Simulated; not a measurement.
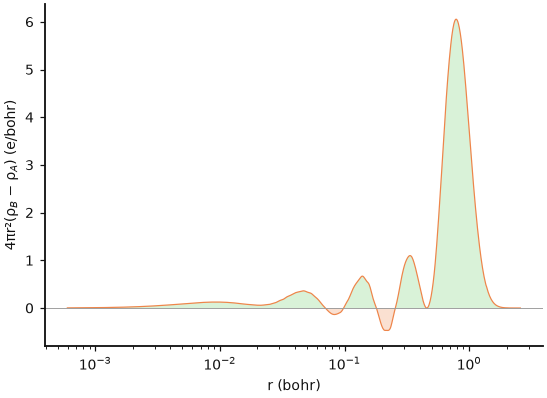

Two charge states of polonium were computed: Po²¹⁺ in [Kr] 4d10 4f14 5s2 5p1; Po²⁴⁺ in [Kr] 4d10 4f14. Method: non-relativistic Kohn-Sham, PBE, spin-unpolarised, spherical densities, point nucleus; computed with the in-house radial solver.

The plot shows the radial density of run B less that of run A; on the logarithmic r axis, areas aren't charges.

Q: Which run is A and which is B? Where does the charge move?

Answer: A is Po²⁴⁺ in [Kr] 4d10 4f14; B is Po²¹⁺ in [Kr] 4d10 4f14 5s2 5p1. B holds 3.0 electrons more than A where the difference is positive (most at r = 0.79 bohr) and hardly less anywhere, a net change of +3. The energy of B less that of A is −1771 eV.

Run times: of two timed runs behind this, the shorter took 0.12 s of wall time and the longer 0.14 s, on one thread (processor not recorded).
